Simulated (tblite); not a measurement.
**Molecular dynamics, with input and output: C$_{3}$H$_{8}$S$_{2}$**

C$_{3}$H$_{8}$S$_{2}$ (1,2-propanedithiol), computed with GFN2-xTB Langevin dynamics, gas phase (tblite 0.8.0).

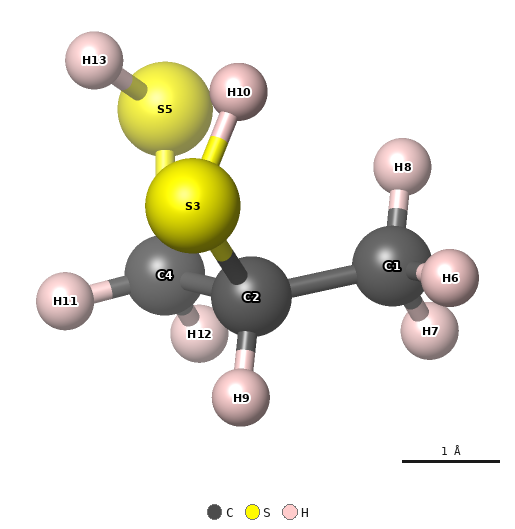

Fig. 1: The structure as given in the input (ball-and-stick view, seen at a tilt; atoms are numbered from 1 in the order of the input). Bond lengths as drawn: C–C 1.52 Å, C–H 1.09 Å, C–S 1.83 to 1.84 Å and H–S 1.33 Å.

The input:
```
{"job": {"dt": 1.5, "steps": 8000, "equilibration": 400, "friction": 0.005, "h_mass": 4.0, "temperature": 500, "xc": "GFN2-xTB", "basis": "xTB", "kind": "md"}, "charge": 0, "multiplicity": 1}
C     -1.353080    -0.256715     0.159020
C     -0.409021     0.150231    -0.957649
S     -0.029026     1.946419    -0.869143
C      0.866369    -0.683730    -0.988557
S      1.864132    -0.583974     0.538863
H     -2.224047     0.393737     0.177231
H     -1.685942    -1.282041     0.008265
H     -0.847334    -0.196151     1.121420
H     -0.901671     0.045134    -1.929212
H      0.261974     1.953029     0.430542
H      1.504223    -0.389993    -1.821456
H      0.609898    -1.739105    -1.088372
H      2.325971     0.645104     0.316138
```

The first line tells a small driver script what to run in tblite; the rest is the geometry in Å.

Run on 1 CPU thread, shared host.

Command:
```bash
OMP_NUM_THREADS=1 python <driver script> task.json out
```

What the program printed:
```
t/fs     T/K   E - E0/eV
     0.0    292.0     0.0000
   525.0    454.3     0.7508
  1050.0    559.8     0.6469
  1575.0    500.1     0.9378
  2100.0    507.8     1.1390
  2625.0    430.3     0.8293
  3150.0    276.9     0.5533
  3675.0    612.5     0.8437
  4200.0    581.1     0.6791
  4725.0    477.5     0.6445
  5250.0    473.3     0.5834
  5775.0    400.4     0.8587
  6300.0    529.6     0.8116
  6825.0    713.0     0.9031
  7350.0    578.0     1.2606
  7875.0    598.9     0.7189
  8400.0    685.7     0.7101
  8925.0    667.1     0.9596
  9450.0    487.5     0.8154
  9975.0    418.5     0.7520
 10500.0    361.1     0.5599
 11025.0    537.8     0.7126
 11550.0    556.1     0.7339
 12075.0    339.2     0.6465
 12600.0    573.9     0.8364
```

Trajectory as extended XYZ (Å, eV, eV/Å), 17 of the 25 frames kept, from step=0 to step=8400:
```
13
Properties=species:S:1:pos:R:3:forces:R:3 step=0 time_fs=0.0 energy=-462.23461 temperature=292.0
C    -1.3531   -0.2567    0.1590    0.0000   0.0000   0.0010
C    -0.4090    0.1502   -0.9576   -0.0020  -0.0020   0.0000
S    -0.0290    1.9464   -0.8691   -0.0010   0.0000   0.0010
C     0.8664   -0.6837   -0.9886   -0.0010   0.0000  -0.0010
S     1.8641   -0.5840    0.5389    0.0000  -0.0010   0.0000
H    -2.2240    0.3937    0.1772    0.0010   0.0000   0.0000
H    -1.6859   -1.2820    0.0083    0.0020   0.0020  -0.0010
H    -0.8473   -0.1962    1.1214    0.0000   0.0010   0.0000
H    -0.9017    0.0451   -1.9292   -0.0010   0.0010  -0.0010
H     0.2620    1.9530    0.4305    0.0000   0.0000  -0.0010
H     1.5042   -0.3900   -1.8215    0.0010   0.0000   0.0000
H     0.6099   -1.7391   -1.0884    0.0000  -0.0010   0.0000
H     2.3260    0.6451    0.3161    0.0000   0.0000   0.0010
13
Properties=species:S:1:pos:R:3:forces:R:3 step=700 time_fs=1050.0 energy=-461.58771 temperature=559.8
C    -1.7481   -0.5549   -1.3180    1.1110  -1.5850   2.0130
C    -0.2928   -0.1130   -0.8356   -1.4620   0.1710  -1.9720
S     0.2818    1.3840   -1.8344   -0.5570  -0.3590   0.4320
C    -0.2770    0.1243    0.6358    0.6000  -1.2530   1.7100
S    -1.5919    1.2193    1.3503   -0.4870   0.0460  -0.5000
H    -1.9418   -0.7032   -2.3467    0.3700   0.5810  -0.9920
H    -2.1213   -1.5418   -0.8799    1.1470   0.8360  -0.1350
H    -2.3831    0.1301   -0.8323   -0.9850   1.1300  -0.0830
H     0.4802   -0.8144   -1.1616   -0.1630  -0.1890   0.3940
H    -0.8240    2.1221   -1.6789    0.1500  -0.1110   0.0490
H     0.6540    0.5877    1.0007   -0.1260  -0.3130  -0.3660
H    -0.3691   -0.9252    1.0976    0.0020   1.3810  -0.2290
H    -1.2709    1.3342    2.6476    0.3990  -0.3350  -0.3220
13
Properties=species:S:1:pos:R:3:forces:R:3 step=1050 time_fs=1575.0 energy=-461.29678 temperature=500.1
C    -1.8915   -0.6809    0.3029   -2.1160  -3.0640  -0.8130
C    -0.7816    0.2039    0.5088    1.7200   1.3760  -0.1340
S     0.0838    0.5324   -1.1468    0.7630  -0.2140   0.0050
C    -1.3265    1.4834    1.0686    1.3580   1.8800   0.3230
S    -1.9927    2.6295   -0.1849   -0.1710  -0.5230  -0.5080
H    -1.5575   -1.6833    0.4929    0.2650  -0.9580  -0.1650
H    -2.6719   -0.5723    1.0355   -0.4880   0.4700   0.2380
H    -2.3628   -0.7506   -0.6927    0.3080   0.5730   0.2720
H    -0.0540   -0.2514    1.1827    0.1800   0.2630  -0.0120
H     1.3004   -0.1853   -1.1841   -1.2360   0.4340   0.5930
H    -0.6028    2.0532    1.6656    0.4820   0.0960  -0.5210
H    -2.1199    1.4210    1.7604   -1.1080  -0.9750   0.7010
H    -2.5887    1.5855   -0.8090    0.0430   0.6400   0.0220
13
Properties=species:S:1:pos:R:3:forces:R:3 step=1400 time_fs=2100.0 energy=-461.09559 temperature=507.8
C    -2.6880    0.2155   -0.7741   -0.2700   0.6450  -0.2960
C    -1.5370    1.0058   -0.1309   -1.0590  -0.4550  -1.9800
S     0.0965    0.2453   -0.5634    0.5240   1.0760  -1.1550
C    -1.6803    2.4564   -0.4122    0.3810   1.0900  -2.9760
S    -3.0128    2.9046   -1.7954   -0.1450  -0.5700   0.4530
H    -2.3692   -0.7897   -0.6974   -0.4990  -1.2650   0.2290
H    -3.6195    0.4852   -0.2631    0.2780  -0.5040   0.2120
H    -2.9229    0.4015   -1.8196    0.5950   0.2390  -0.1360
H    -1.6026    0.6917    0.8475   -0.1930   0.2490   2.5670
H     0.0764   -0.7816    0.2346   -0.2860  -0.4700   0.5430
H    -0.8596    2.8492   -1.0205    0.4860  -0.1860   0.5490
H    -1.9135    3.1443    0.3370   -0.2780   0.5020   1.4600
H    -2.8904    4.2293   -2.0403    0.4660  -0.3520   0.5310
13
Properties=species:S:1:pos:R:3:forces:R:3 step=2100 time_fs=3150.0 energy=-461.68132 temperature=276.9
C    -2.3167   -0.3028   -2.4454    0.5080  -0.2360   0.0130
C    -1.7323    0.9252   -1.6729   -0.8110  -1.3620  -0.3700
S    -0.0667    1.4210   -2.2652   -0.0300   0.1190  -0.2140
C    -2.8307    1.9630   -1.7581   -1.3830  -0.4040  -0.6890
S    -4.1362    1.4971   -0.4952    0.5060   0.0500  -0.1520
H    -1.6643   -1.1936   -2.3214   -0.1810   0.7080  -0.4840
H    -3.2670   -0.6052   -1.9873    0.1740   0.3290  -0.0740
H    -2.5114   -0.0470   -3.5052    0.3830  -0.3550   0.5710
H    -1.5303    0.4899   -0.6771   -0.2460   0.8330  -0.0070
H    -0.3002    2.6941   -2.6002   -0.1710  -0.1470   0.0390
H    -3.4006    1.8683   -2.7628    1.1040   0.2470   1.3250
H    -2.6311    3.0093   -1.5703    0.5400   0.0560   0.0610
H    -5.0629    2.1807   -1.1277   -0.3940   0.1610  -0.0200
13
Properties=species:S:1:pos:R:3:forces:R:3 step=2800 time_fs=4200.0 energy=-461.55553 temperature=581.1
C    -0.9910   -1.0992   -1.8846    0.6820   0.6270  -0.3030
C    -0.2938   -0.1838   -0.9034    0.3790   0.2680   2.2230
S     1.4249    0.1322   -1.4394    0.2280  -0.9390  -1.3400
C    -0.8521    1.1865   -0.5495    1.5730   1.5370   0.3290
S    -2.3128    1.1241    0.4247   -1.9340  -0.5590   1.0930
H    -2.0340   -0.9080   -1.9163   -0.9590   0.4860  -0.1180
H    -0.5365   -0.8958   -2.8673   -0.3700  -0.4540   0.2270
H    -0.9149   -2.1307   -1.5800    0.5050  -0.2480  -0.1370
H    -0.2222   -0.6477    0.1251    0.0320  -0.1400  -0.8880
H     1.8223    0.9220   -0.5013    0.1560   0.5640   0.8660
H    -1.1004    1.8624   -1.3660    0.4610  -0.1960  -0.5010
H    -0.1313    1.7563    0.1772   -0.6580  -1.0400  -1.5340
H    -2.0458    2.1972    1.1528   -0.0950   0.0930   0.0850
13
Properties=species:S:1:pos:R:3:forces:R:3 step=3150 time_fs=4725.0 energy=-461.59009 temperature=477.5
C    -0.8589   -1.0502   -1.8174   -1.4420  -1.7500   1.4840
C    -1.0619   -0.5631   -0.3643   -0.2400  -1.1880  -0.8630
S     0.1588   -1.1437    0.8813   -0.0090   0.0730   0.6270
C    -1.0992    0.9042   -0.3712   -2.0280   0.2840   0.7120
S    -2.5355    1.5042   -1.3688   -0.4540  -0.3910   0.1240
H    -1.7298   -1.0097   -2.5239    0.8030   0.2740   1.0200
H    -0.0444   -0.5089   -2.1278    1.6880   1.1800  -1.4150
H    -0.5577   -2.0845   -1.7103   -0.0240  -0.4600  -0.4300
H    -1.8846   -1.0524    0.1369   -1.0580   0.3250  -0.3370
H     1.1365   -1.4777    0.1128    0.8490  -0.1430  -0.7240
H    -0.2979    1.3517   -0.8485    1.7840   0.6910  -0.8590
H    -1.1629    1.2697    0.6366   -0.2750   0.4840   0.5390
H    -3.2957    0.3674   -1.3221    0.4070   0.6220   0.1210
13
Properties=species:S:1:pos:R:3:forces:R:3 step=3500 time_fs=5250.0 energy=-461.65126 temperature=473.3
C    -0.6860   -0.2839   -0.5365   -0.1760   2.1790  -0.7860
C    -1.5029    0.6893    0.3578    1.5920  -0.1170   0.5240
S    -1.6370   -0.0556    2.0557   -1.3060   0.3960  -0.2980
C    -0.8028    2.0446    0.5411    0.2660   0.4670   0.0630
S    -0.6363    3.0039   -1.0246   -0.3000  -0.1040  -0.2480
H    -0.3688    0.4365   -1.3130    0.3680  -0.4120  -0.1660
H     0.2563   -0.6127   -0.0484   -1.1380  -0.3050  -0.3150
H    -1.3099   -0.9754   -1.1099    0.3980  -0.3940   0.9100
H    -2.4687    1.0269   -0.0250   -0.1980  -0.9850   0.1070
H    -0.3913   -0.4010    2.1480    0.7750  -0.1540  -0.0190
H     0.2336    2.1312    0.9027   -0.2080  -0.8700  -0.0450
H    -1.3787    2.6231    1.2639   -0.2660   0.1870  -0.1500
H    -1.6651    2.5051   -1.7513    0.1920   0.1130   0.4220
13
Properties=species:S:1:pos:R:3:forces:R:3 step=4200 time_fs=6300.0 energy=-461.42303 temperature=529.6
C    -3.1477   -0.0568    0.4988    0.2430   3.2440   2.9650
C    -3.1225    1.5423    0.4557    1.9820  -1.3050  -1.5160
S    -3.4996    2.1257    2.0750    0.9620   0.4120   0.9350
C    -1.6713    2.1501   -0.0747   -2.1380  -2.4310  -0.0550
S    -1.2488    1.6386   -1.8203   -0.2000   0.0840   0.4430
H    -2.8533   -0.2990   -0.4475    0.2880  -1.4580  -2.0790
H    -2.3701   -0.2568    1.2715   -0.6080  -0.6210  -0.6250
H    -4.1520   -0.3145    0.8739    0.7180  -0.3200  -0.5750
H    -3.8925    1.8354   -0.2303   -0.3400   0.4890  -0.3460
H    -2.2526    1.7079    2.4771   -0.8350   0.3390   0.2720
H    -0.8779    1.8691    0.6040    0.0670   0.0940   0.0020
H    -1.8155    3.1803   -0.2108    0.0370   1.3160   0.2110
H    -0.5621    0.4938   -1.6789   -0.1760   0.1550   0.3680
13
Properties=species:S:1:pos:R:3:forces:R:3 step=4900 time_fs=7350.0 energy=-460.97404 temperature=578.0
C    -2.5542    0.7985    0.5930   -0.9620  -1.7150   2.8580
C    -2.4180    2.3308    0.8572    0.2810  -2.3530   1.8590
S    -1.6798    2.4536    2.7663   -1.1330  -0.1860  -1.9940
C    -1.5717    2.8578   -0.2474    2.1200  -1.0800   0.0650
S    -2.4137    3.1736   -1.8457   -0.1410  -0.0930   0.6570
H    -3.1713    0.0054    1.2631    0.6700   2.5460  -0.2600
H    -3.1150    0.7075   -0.2642   -0.7130  -0.1350  -2.4170
H    -1.6612    0.1815    0.5784    0.6120   0.9150  -0.4840
H    -3.3802    2.8135    0.9484   -0.1540   0.1040   0.0920
H    -2.7626    1.7477    3.1921    0.5860   0.3580  -0.0990
H    -0.7670    2.0710   -0.4452   -0.9700   0.7210  -0.1680
H    -0.9621    3.6983    0.0372   -0.2320   0.8530   0.1030
H    -3.5168    3.6442   -1.2536    0.0380   0.0650  -0.2120
13
Properties=species:S:1:pos:R:3:forces:R:3 step=5250 time_fs=7875.0 energy=-461.51568 temperature=598.9
C    -1.0609    1.7669    0.3606    1.1970   1.7240  -2.2730
C    -2.4428    1.9813    0.7894   -3.4110  -0.1030  -0.6590
S    -2.6046    3.0041    2.3213    0.4450   0.3300  -0.3210
C    -3.3819    2.6074   -0.4262    2.8570   0.8520   2.7220
S    -5.0865    2.6622   -0.0023   -1.2540  -0.2190   0.5880
H    -0.4877    1.5767    1.2299    0.8620  -0.5580   0.3990
H    -0.9065    1.0807   -0.4953   -0.3480  -0.2740   0.9620
H    -0.6847    2.7296   -0.1209   -0.2100  -0.6690   0.8370
H    -2.9237    1.0352    1.1720    0.3090   0.6740  -0.5700
H    -1.7123    4.0080    2.0640   -0.3920  -0.5180  -0.1210
H    -3.1863    2.0659   -1.3061    0.1540  -0.5740  -0.9650
H    -3.0078    3.6622   -0.4735   -0.2140  -0.6670  -0.4050
H    -5.5646    2.6921   -1.2365    0.0030   0.0020  -0.1930
13
Properties=species:S:1:pos:R:3:forces:R:3 step=5600 time_fs=8400.0 energy=-461.52452 temperature=685.7
C    -1.6548    1.0168    1.2965   -1.1720   0.6820  -3.2920
C    -3.2049    1.4057    1.3877    0.1860  -0.8210  -0.0480
S    -3.5158    2.2203    3.0273    0.5700   0.4970  -0.4380
C    -3.6797    2.2672    0.1535   -1.0610  -2.1640   2.3020
S    -5.5149    2.2201   -0.0915    0.3260  -0.0260   0.1010
H    -1.3557    0.6294    2.2325    0.6310   0.1420   0.6500
H    -1.4540    0.2349    0.4929   -0.7630   0.4150   1.0850
H    -1.0599    1.8729    0.7940   -0.8650  -0.8520   1.7210
H    -3.9105    0.5035    1.5438    1.2800   0.9860  -0.6040
H    -2.4927    3.1288    3.0037   -0.4860  -0.4480  -0.0910
H    -3.2541    1.8162   -0.6930    0.5350  -0.0920  -1.1870
H    -3.4840    3.2594    0.3697    0.8110   1.8310  -0.1580
H    -5.7932    3.1398    0.8361    0.0060  -0.1490  -0.0410
13
Properties=species:S:1:pos:R:3:forces:R:3 step=6300 time_fs=9450.0 energy=-461.41918 temperature=487.5
C    -0.1010    0.0524    2.6073   -0.2220  -0.6680  -0.6110
C    -1.2963   -0.0703    1.6252   -1.6200   0.2070   1.6900
S    -2.7217   -1.0239    2.3785    0.2940  -1.0630   0.0020
C    -1.9495    1.2438    1.2653    2.6080   0.8010   1.3390
S    -2.7422    1.3486   -0.2371   -1.2340  -0.5130  -3.2170
H     0.8121    0.1706    2.0325    0.1160   0.0120  -0.1770
H    -0.1315    0.9036    3.2995   -0.5020  -0.4510  -0.1970
H    -0.0161   -0.9106    3.1411   -0.0580   0.6120  -0.0200
H    -1.1235   -0.5837    0.6885    0.5590  -0.3980   0.1320
H    -3.4415   -0.0714    2.9566    0.2350   0.2680  -0.0230
H    -1.0895    1.8854    1.2340    0.9150   1.0780  -0.3190
H    -2.5814    1.7699    1.9568   -0.5860  -0.4470   0.7740
H    -1.8803    0.5969   -1.0262   -0.5050   0.5630   0.6270
13
Properties=species:S:1:pos:R:3:forces:R:3 step=7000 time_fs=10500.0 energy=-461.67475 temperature=361.1
C    -0.2153   -2.2390    2.6456    1.5600   0.2430   0.1930
C    -0.2539   -0.9200    1.9100   -0.4190   1.6330  -0.0340
S    -1.9297   -0.9168    1.2473   -2.0380  -0.4420  -0.4890
C    -0.1557    0.2994    2.8719    1.2620  -0.9020   0.3890
S    -0.2107    1.8282    1.8921    0.5180   0.1790   0.2610
H     0.8607   -2.3717    2.9793   -1.3310  -0.2830  -0.1260
H    -0.9001   -2.1431    3.5004    0.3920  -0.3350  -0.2510
H    -0.5375   -3.0436    1.9779    0.2370   0.0830   0.3430
H     0.4001   -0.7133    1.0452    0.1760  -0.6210   0.5320
H    -2.0932   -0.0760    0.2044    0.7480   0.0510   0.2410
H     0.8566    0.1998    3.3856   -1.1270   0.4900  -0.4760
H    -0.9576    0.3442    3.6343    0.4720  -0.2130  -0.4730
H    -1.5202    1.8697    1.9011   -0.4500   0.1170  -0.1090
13
Properties=species:S:1:pos:R:3:forces:R:3 step=7350 time_fs=11025.0 energy=-461.52203 temperature=537.8
C    -0.4229   -0.4716    2.3319   -0.2270  -3.0970  -2.4430
C    -0.2682    0.7134    1.4777   -0.3560   2.1690  -0.1970
S    -2.0072    1.2035    1.0226    0.2740   0.5170   0.0870
C     0.2984    1.8615    2.3111   -1.8160   1.4200   0.7930
S     0.6370    3.5136    1.4919    0.3270  -0.7720  -0.1160
H     0.5431   -0.9627    2.4202   -0.0220   0.0290   0.7920
H    -0.9246   -0.1469    3.1836   -0.4850  -0.1960   1.6460
H    -1.0772   -1.2836    1.7592    1.0120   1.5340   1.1900
H     0.4163    0.6029    0.6490   -0.3390  -0.1930  -0.6460
H    -1.9891    0.5864   -0.1145   -0.1420  -0.3880  -0.7530
H     1.1650    1.4738    2.7864    1.0180   0.2650   0.3170
H    -0.4220    2.2379    3.1153    0.6860  -0.9950  -0.7810
H    -0.6237    3.8989    1.2700    0.0710  -0.2920   0.1100
13
Properties=species:S:1:pos:R:3:forces:R:3 step=7700 time_fs=11550.0 energy=-461.50071 temperature=556.1
C    -1.5972    0.5622    2.2969    0.5230   0.5640  -0.8580
C    -1.7155    1.1945    0.9276    0.0530   2.2480   0.7210
S    -3.4654    1.2687    0.3642    0.0690   0.3450   0.0230
C    -1.1305    2.6192    0.8014   -1.4800   0.3810  -1.4490
S    -0.0887    2.6411   -0.7545   -0.6970   0.3850   0.4630
H    -0.5726    0.5027    2.5291    1.6770  -0.1660   0.1420
H    -1.9748    1.1256    3.1327   -1.0160  -0.0360  -0.1470
H    -1.9119   -0.4321    2.1344   -0.8410  -1.0460   0.7120
H    -1.1796    0.7390    0.1433    0.4460  -1.6940  -0.4970
H    -3.5905    0.0340    0.7420   -0.5400  -0.7200   0.0280
H    -0.5778    3.0604    1.5856    0.7640  -0.1770   0.8740
H    -1.9948    3.2997    0.6289    0.6320  -0.0660  -0.0400
H    -1.1856    2.5914   -1.5330    0.4080  -0.0170   0.0280
13
Properties=species:S:1:pos:R:3:forces:R:3 step=8400 time_fs=12600.0 energy=-461.39823 temperature=573.9
C    -2.9207   -0.6994    0.8113    0.1090   1.2770  -1.3940
C    -2.4330    0.7060    0.2079    0.4250  -2.1140  -0.4050
S    -3.0043    1.9466    1.4432    1.3140   0.3820  -0.5620
C    -0.8330    0.6888   -0.1620   -2.8130   1.3600  -0.8940
S    -0.5618    1.6991   -1.7417   -0.2640   0.0310   1.0080
H    -2.7334   -1.3853   -0.0286   -0.2990  -0.2370   0.7730
H    -2.4224   -0.9674    1.7140    0.6810  -0.1920   0.3310
H    -3.9923   -0.6416    1.0862    0.5630   0.0250  -0.5840
H    -3.0219    0.7049   -0.7743    0.8000   0.8510   1.2300
H    -1.7266    2.3751    1.7083   -0.8200  -0.1170   0.0070
H    -0.5999   -0.2774   -0.5604    0.3310  -0.5320   0.5040
H    -0.1831    1.1446    0.5735   -0.0880  -0.4700   0.1810
H    -0.8671    2.8892   -1.1891    0.0630  -0.2640  -0.1950
```

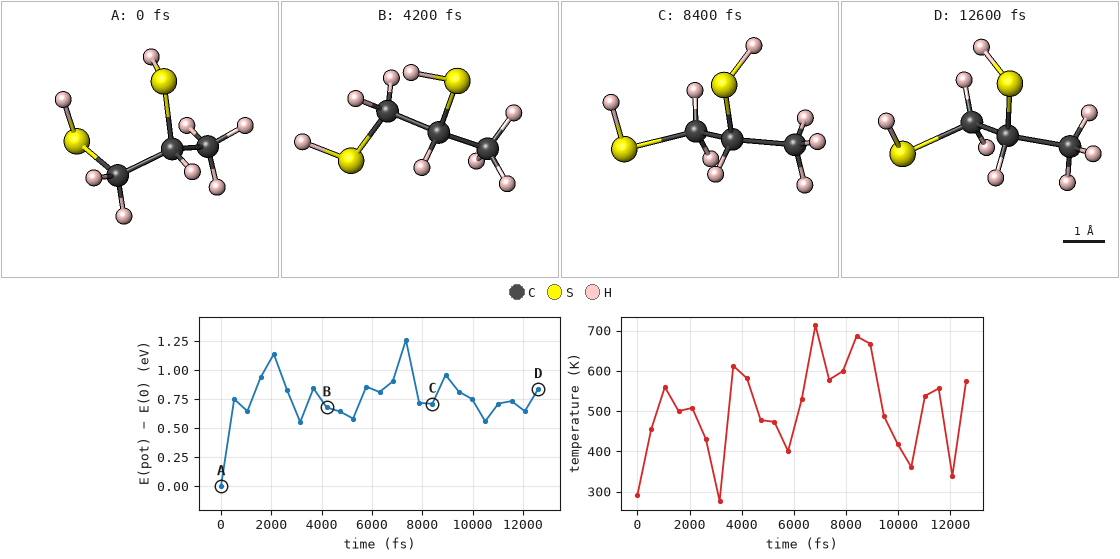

Fig. 2: Frames of the molecular dynamics (ball-and-stick, seen at a tilt) above the curves, on which the letters mark them. The trajectory kept here has 25 frames over 12600 fs. The temperature starts at 292 K, ranges from 277 to 713 K and averages 542 K over the second half. The potential energy ends 0.836 eV above its first value. After an unweighted best fit of the last frame on the first, the root-mean-square displacement is 1.53 Å.

Results in brief:

```json
{"quantity": "outcome", "value": "finished"}
{"quantity": "mean temperature over the second half", "value": "542 K"}
{"quantity": "trajectory", "value": "25 frames kept, 12600 fs"}
{"quantity": "wall time", "value": "44 s"}
{"quantity": "peak memory", "value": "0.54 GiB"}
```

Hardware used: one thread of Intel Xeon at 2.6 GHz. The machine was shared with other jobs.
